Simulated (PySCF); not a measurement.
## Run report: SiH3O2, property calculation

SiH3O2, multiplicity 2, computed with wB97M-V/x2c-TZVPall, UKS, sfX2C (PySCF 2.14.0).

The geometry comes from this level: PBE0-D4/def2-TZVP.

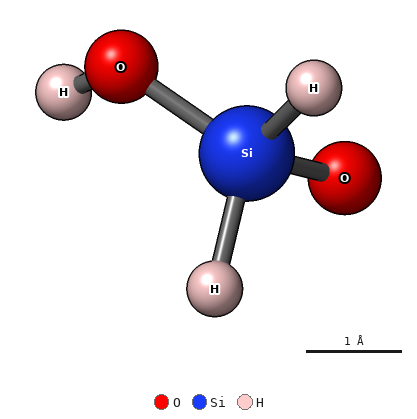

The structure as given in the input (ball-and-stick view, seen at a tilt). Bond lengths as drawn: H–O 0.96 Å, H–Si 1.48 to 1.49 Å and O–Si 1.63 to 1.65 Å.

### Summary

```tsv
quantity	value
outcome	converged
total energy	−442.461897 hartree
basis functions	117
⟨S²⟩	0.754
dipole moment	1.59 D
hardware	1 thread of Arm Neoverse V1, 24 GiB of memory available, shared host
wall time	3.2 min
peak memory	0.71 GiB
```

### Input (job.py)
```python
# [O][SiH2]O
from pyscf import gto, dft

system = gto.Mole()
system.atom = '''
O     -1.671900    -0.490300     0.111200
Si    -0.205500     0.160400    -0.263400
O      0.949700     0.110200     0.888500
H      0.117000    -0.700300    -1.441700
H     -0.353500     1.594200    -0.594000
H      1.206400    -0.738300     1.253100
'''
system.max_memory = 1860
system.basis = 'x2c-tzvpall'
system.verbose = 3
system.spin = 1
system.charge = 0
system.build()

myscf = dft.UKS(system, xc='wb97m-v')
myscf = myscf.sfx2c1e()
myscf.grids.level = 4
myscf.conv_tol = 1e-10
myscf.nlcgrids.level = 1
myscf.kernel()
if not myscf.converged:
    myscf = myscf.newton().run(myscf.mo_coeff, myscf.mo_occ)

energy = myscf.e_tot
print('E = %.10f Eh' % energy)
dip = myscf.dip_moment()
pop, q = myscf.mulliken_pop()
quad = myscf.quad_moment()
```

Launched with:
```bash
OMP_NUM_THREADS=1 python job.py
```

### The program's output
```
WARN: HOMO -0.346223957105259 >= LUMO -0.346223957105252

converged SCF energy = -442.461897048861  <S^2> = 0.75429742  2S+1 = 2.0042928
E = -442.4618970489 Eh
Dipole moment(X, Y, Z, Debye):  1.44332, -0.66487, -0.08163
 ** Mulliken pop       alpha | beta **
pop of  0 O 1s        0.39931 | 0.39934
pop of  0 O 2s        0.58577 | 0.58641
pop of  0 O 3s        0.31941 | 0.30560
pop of  0 O 4s        0.47882 | 0.47084
pop of  0 O 5s        0.15289 | 0.16589
pop of  0 O 2px       0.34677 | 0.30398
pop of  0 O 2py       0.37754 | 0.15155
pop of  0 O 2pz       0.37762 | 0.23884
pop of  0 O 3px       0.34198 | 0.30568
pop of  0 O 3py       0.36872 | 0.15453
pop of  0 O 3pz       0.36760 | 0.23929
pop of  0 O 4px       0.13664 | 0.13951
pop of  0 O 4py       0.16055 | 0.08191
pop of  0 O 4pz       0.17152 | 0.13489
pop of  0 O 3dxy      0.00014 | 0.00013
pop of  0 O 3dyz      0.00005 | 0.00004
pop of  0 O 3dz^2     0.00006 | 0.00006
pop of  0 O 3dxz      0.00011 | 0.00008
pop of  0 O 3dx2-y2    0.00014 | 0.00013
pop of  0 O 4dxy      0.00204 | 0.00183
pop of  0 O 4dyz      0.00050 | 0.00043
pop of  0 O 4dz^2     0.00087 | 0.00089
pop of  0 O 4dxz      0.00163 | 0.00143
pop of  0 O 4dx2-y2    0.00196 | 0.00182
pop of  0 O 4f-3      0.00003 | 0.00008
pop of  0 O 4f-2      0.00003 | 0.00003
pop of  0 O 4f-1      0.00002 | 0.00001
pop of  0 O 4f+0      0.00003 | 0.00002
pop of  0 O 4f+1      0.00005 | 0.00005
pop of  0 O 4f+2      0.00003 | 0.00003
pop of  0 O 4f+3      0.00002 | 0.00005
pop of  1 Si 1s        1.00216 | 1.00216
pop of  1 Si 2s        0.28988 | 0.29013
pop of  1 Si 3s        0.69457 | 0.69423
pop of  1 Si 4s        0.41173 | 0.41889
pop of  1 Si 5s        0.13304 | 0.14017
pop of  1 Si 2px       0.62883 | 0.62928
pop of  1 Si 2py       0.63042 | 0.63105
pop of  1 Si 2pz       0.62893 | 0.62934
pop of  1 Si 3px       0.31129 | 0.31098
pop of  1 Si 3py       0.31027 | 0.30991
pop of  1 Si 3pz       0.31120 | 0.31097
pop of  1 Si 4px       0.09232 | 0.09368
pop of  1 Si 4py       0.09442 | 0.09580
pop of  1 Si 4pz       0.09129 | 0.09206
pop of  1 Si 5px       0.16180 | 0.16928
pop of  1 Si 5py       0.25683 | 0.27120
pop of  1 Si 5pz       0.20584 | 0.21555
pop of  1 Si 6px       0.02627 | 0.02820
pop of  1 Si 6py       0.06440 | 0.08051
pop of  1 Si 6pz       0.04454 | 0.05174
pop of  1 Si 3dxy      0.02087 | 0.01570
pop of  1 Si 3dyz      0.02077 | 0.01836
pop of  1 Si 3dz^2     0.02637 | 0.02273
pop of  1 Si 3dxz      0.03412 | 0.02959
pop of  1 Si 3dx2-y2    0.03863 | 0.03648
pop of  1 Si 4dxy      0.02364 | 0.01698
pop of  1 Si 4dyz      0.02809 | 0.02667
pop of  1 Si 4dz^2     0.02629 | 0.02161
pop of  1 Si 4dxz      0.02594 | 0.01900
pop of  1 Si 4dx2-y2    0.03743 | 0.03296
pop of  1 Si 4f-3      0.00589 | 0.00395
pop of  1 Si 4f-2      0.00823 | 0.00801
pop of  1 Si 4f-1      0.00330 | 0.00240
pop of  1 Si 4f+0      0.00581 | 0.00523
pop of  1 Si 4f+1      0.00858 | 0.00822
pop of  1 Si 4f+2      0.00482 | 0.00336
pop of  1 Si 4f+3      0.00769 | 0.00383
pop of  2 O 1s        0.39834 | 0.39835
pop of  2 O 2s        0.58734 | 0.58732
pop of  2 O 3s        0.29036 | 0.29072
pop of  2 O 4s        0.45439 | 0.45445
pop of  2 O 5s        0.13505 | 0.13431
pop of  2 O 2px       0.32781 | 0.32897
pop of  2 O 2py       0.29955 | 0.30004
pop of  2 O 2pz       0.32504 | 0.32559
pop of  2 O 3px       0.33661 | 0.33729
pop of  2 O 3py       0.30686 | 0.30710
pop of  2 O 3pz       0.33366 | 0.33390
pop of  2 O 4px       0.16713 | 0.16657
pop of  2 O 4py       0.12165 | 0.12182
pop of  2 O 4pz       0.15833 | 0.15803
pop of  2 O 3dxy      0.00011 | 0.00011
pop of  2 O 3dyz      0.00018 | 0.00018
pop of  2 O 3dz^2     0.00011 | 0.00011
pop of  2 O 3dxz      0.00010 | 0.00010
pop of  2 O 3dx2-y2    0.00033 | 0.00033
pop of  2 O 4dxy      0.00115 | 0.00116
pop of  2 O 4dyz      0.00152 | 0.00151
pop of  2 O 4dz^2     0.00144 | 0.00144
pop of  2 O 4dxz      0.00131 | 0.00130
pop of  2 O 4dx2-y2    0.00285 | 0.00284
pop of  2 O 4f-3      0.00004 | 0.00004
pop of  2 O 4f-2      0.00012 | 0.00012
pop of  2 O 4f-1      0.00002 | 0.00002
pop of  2 O 4f+0      0.00010 | 0.00010
pop of  2 O 4f+1      0.00010 | 0.00010
pop of  2 O 4f+2      0.00015 | 0.00015
pop of  2 O 4f+3      0.00007 | 0.00007
pop of  3 H 1s        0.13575 | 0.11578
pop of  3 H 2s        0.27347 | 0.23687
pop of  3 H 3s        0.15035 | 0.12758
pop of  3 H 2px       0.00033 | 0.00043
pop of  3 H 2py       0.00146 | 0.00133
pop of  3 H 2pz       0.00229 | 0.00246
pop of  4 H 1s        0.13242 | 0.12220
pop of  4 H 2s        0.26624 | 0.24849
pop of  4 H 3s        0.13896 | 0.12757
pop of  4 H 2px       0.00025 | 0.00025
pop of  4 H 2py       0.00369 | 0.00377
pop of  4 H 2pz       0.00035 | 0.00039
pop of  5 H 1s        0.12655 | 0.12659
pop of  5 H 2s        0.16024 | 0.16018
pop of  5 H 3s        0.02138 | 0.02127
pop of  5 H 2px       0.00804 | 0.00805
pop of  5 H 2py       0.00867 | 0.00867
pop of  5 H 2pz       0.00836 | 0.00836
In total            17.00000 | 16.00000
 ** Mulliken atomic charges   ( Nelec_alpha | Nelec_beta ) **
charge of  0O =     -0.27823  (     4.59285      3.68538 )
charge of  1Si =      0.54330  (     6.71647      6.74023 )
charge of  2O =     -0.50603  (     4.25187      4.25416 )
charge of  3H =     -0.04810  (     0.56366      0.48445 )
charge of  4H =     -0.04458  (     0.54191      0.50267 )
charge of  5H =      0.33363  (     0.33325      0.33312 )
Traceless quadrupole moment (Debye*A):
```
